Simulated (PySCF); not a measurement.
```yaml
atoms:
  - { symbol: O, position_ang: [-0.8910, 2.5631, 1.1345] }
  - { symbol: C, position_ang: [-0.6104, 1.4515, 0.8298] }
  - { symbol: C, position_ang: [-1.6136, 0.5472, 0.0867] }
  - { symbol: C, position_ang: [-0.8980, -0.4423, -0.7941] }
  - { symbol: C, position_ang: [0.0913, -1.2495, 0.0120] }
  - { symbol: C, position_ang: [1.1060, -0.2784, 0.6486] }
  - { symbol: C, position_ang: [2.0625, 0.1586, -0.5042] }
  - { symbol: O, position_ang: [1.6638, 0.6633, -1.4950] }
  - { symbol: O, position_ang: [0.5611, 0.9044, 1.1566] }
  - { symbol: H, position_ang: [-2.2939, 1.1959, -0.4668] }
  - { symbol: H, position_ang: [-2.1804, 0.0570, 0.8854] }
  - { symbol: H, position_ang: [-1.6305, -1.0904, -1.2909] }
  - { symbol: H, position_ang: [-0.3788, 0.0711, -1.6219] }
  - { symbol: H, position_ang: [0.6188, -1.9825, -0.5990] }
  - { symbol: H, position_ang: [-0.4047, -1.7831, 0.8288] }
  - { symbol: H, position_ang: [1.6624, -0.7419, 1.4703] }
  - { symbol: H, position_ang: [3.1283, -0.0319, -0.2908] }
```

Geometry: GFN2-xTB.

The calculation used PySCF 2.14.0, density-fitted response routines, UKS B3LYP, pcH-1 on C H O, non-relativistic, mean-field spin-orbit, GIAO.

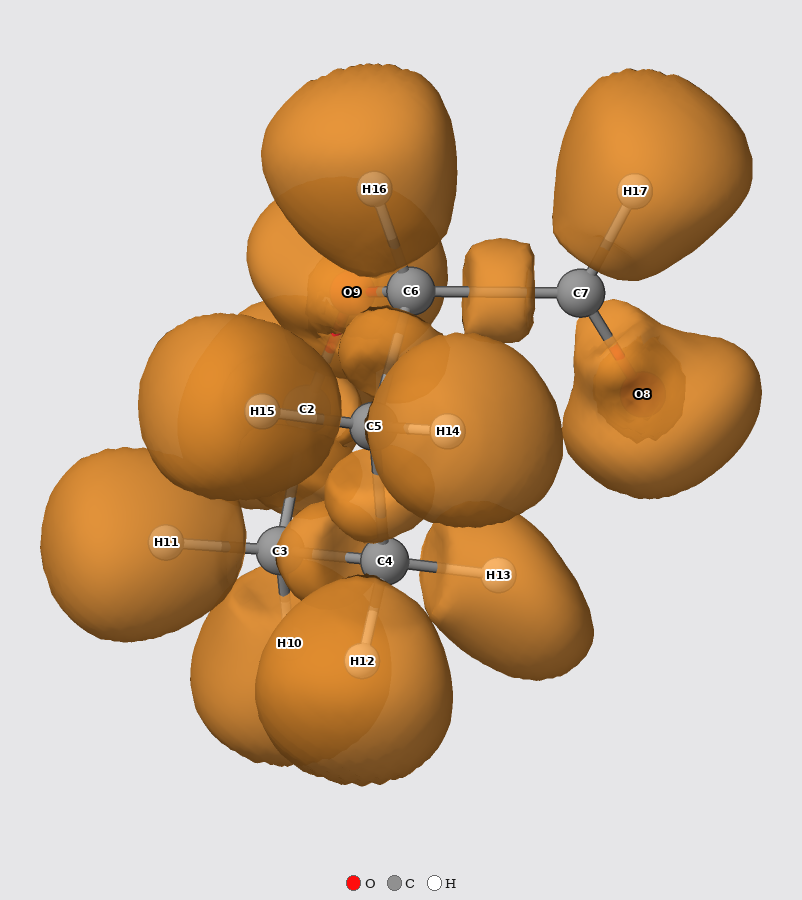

C₆H₈O₃ (charge +1, doublet). Isosurface of the electron localisation function at 0.75 (orange), seen at an oblique angle. Core shells and regions of very low density are left out.

Question: Identify the bonds, lone pairs and shells in this picture.

Answer: The ELF exceeds this value in five regions between bonded C–C atoms (shared pairs), eight regions around hydrogen nuclei and three regions on O in which the atom's valence shell and bonds are merged.

Values along some short contacts:
C–O (1.18 Å): the ELF peaks at about 0.85 between the atoms (a multiple bond). C–C (1.51 Å): the ELF peaks at about 0.95 between the atoms, as expected for a shared electron pair.

The PySCF run behind this (17 atoms in its input) took 2 min on one thread of Arm Neoverse V2, with a peak memory of 1 GiB. The host was shared with other jobs, which can slow a run.
